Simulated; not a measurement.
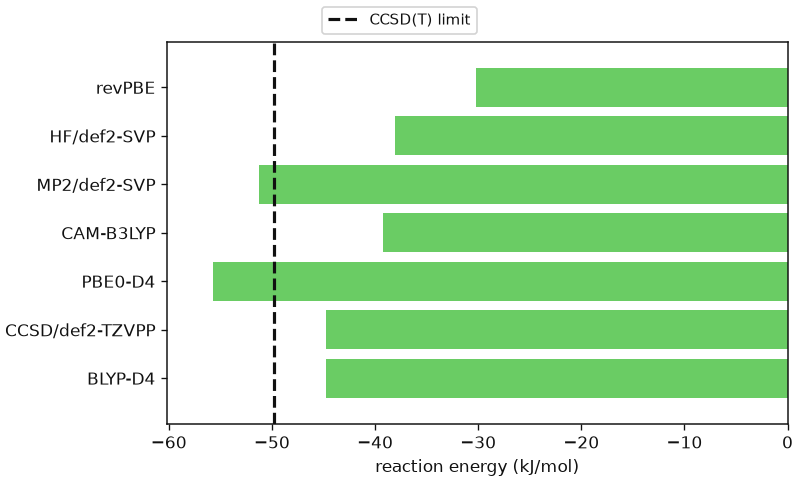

Electronic reaction energy of C₂H₆AlF ([CH3][Al]([CH3])[F]) + PH₃ (P) → C₂H₉AlFP ([CH3][Al-]([CH3])([F])[PH3+]) (SMILES in brackets) at several levels (functionals in def2-TZVPP unless a basis is named), isolated molecules at PBE0-D4 triple-zeta geometries, minima by their frequencies, no zero-point or thermal terms. The line is frozen-core CCSD(T) at the basis limit (MP2 extrapolated from triple and quadruple zeta, plus CCSD(T) less MP2 in a smaller set). No dispersion term is added to revPBE and CAM-B3LYP. The distance of HF/def2-SVP, MP2/def2-SVP and CCSD/def2-TZVPP to the limit includes basis error.

Q: What range do the values span, the line included?

A: From −55.7 kJ/mol (PBE0-D4) to −30.2 kJ/mol (revPBE).

Q: Which level comes closest to the line (CCSD(T) limit), and which misses most?

A: Closest MP2/def2-SVP (−51.3 kJ/mol), against −49.8 kJ/mol; farthest revPBE (−30.2 kJ/mol).
